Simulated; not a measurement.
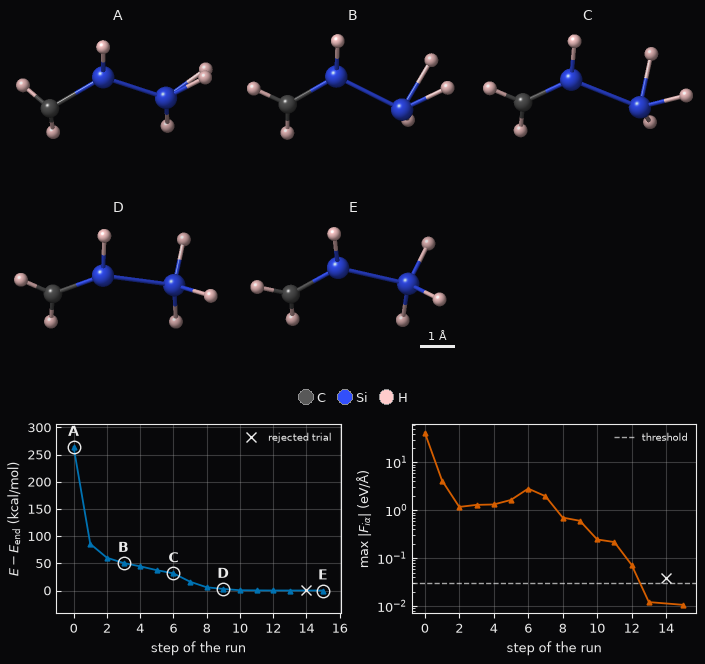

Frames of a relaxation of CH6Si2, marked on the history of the run. Style: ball-and-stick. Shown from a free direction.

Method: RKS PBE-D4/def2-SVP.

Input
```yaml
crystal:
  periodic: [false, false, false]
  atoms:
    - {symbol: C, position_ang: [-0.592953, 1.200732, -0.859638]}
    - {symbol: Si, position_ang: [0.479112, -0.268299, -0.428645]}
    - {symbol: Si, position_ang: [0.415250, -1.291290, 1.454995]}
    - {symbol: H, position_ang: [1.479685, -2.176550, 1.770735]}
    - {symbol: H, position_ang: [-1.427302, 1.279572, -0.161165]}
    - {symbol: H, position_ang: [-0.998311, 1.090490, -1.868511]}
    - {symbol: H, position_ang: [1.708785, -0.380841, -1.252377]}
    - {symbol: H, position_ang: [1.252878, -2.494556, 1.666106]}
    - {symbol: H, position_ang: [-0.819641, -1.264535, 2.274718]}
basis:
  gaussian: {orbitals: def2-SVP}
hamiltonian: {xc: pbe, dispersion: d4}
relax: {f_tol: 0.03, max_steps: 250}
```

Launched with:
```bash
dft run in.yaml --threads 2 --pin off --events-out ev --progress --plain --max-ram 4352MiB
```

What happens along the run?

Answer. After 14 accepted moves (15 points after the start) the energy has fallen by 264.1 kcal/mol. Largest force component: 42 eV/Å at the start, 0.011 eV/Å at the end. The line search rejected the trial step at point 14 of the run, counted from 0. The largest move after the best rigid fit is that of H4, 1.08 Å. By element the largest moves are H 1.08 Å, C 0.37 Å, Si 0.28 Å. Among the contacts that change: H4–H8 0.404 → 2.437 Å, Si2–Si3 2.144 → 2.331 Å, C1–Si2 1.869 → 1.730 Å, Si3–H4 1.420 → 1.506 Å. Bonds break, among them: H4–H8 (0.40 → 2.44 Å). Bond angles that change, for instance: H4–Si3–H8 15.8° → 108.0°, Si2–C1–H6 110.3° → 122.8°, Si2–Si3–H9 120.1° → 107.7°. Cost: 19 s on 2 threads of Arm Neoverse V1, with other jobs on the host. From step 0 to 3: H8 moves most (0.43 Å), energy −213.5 kcal/mol. From step 3 to 6: H8 moves most (0.51 Å), energy −19.1 kcal/mol. From step 6 to 9: Si3 moves most (0.48 Å), energy −28.7 kcal/mol. From step 9 to 15: H8 moves most (0.31 Å), energy −2.85 kcal/mol.
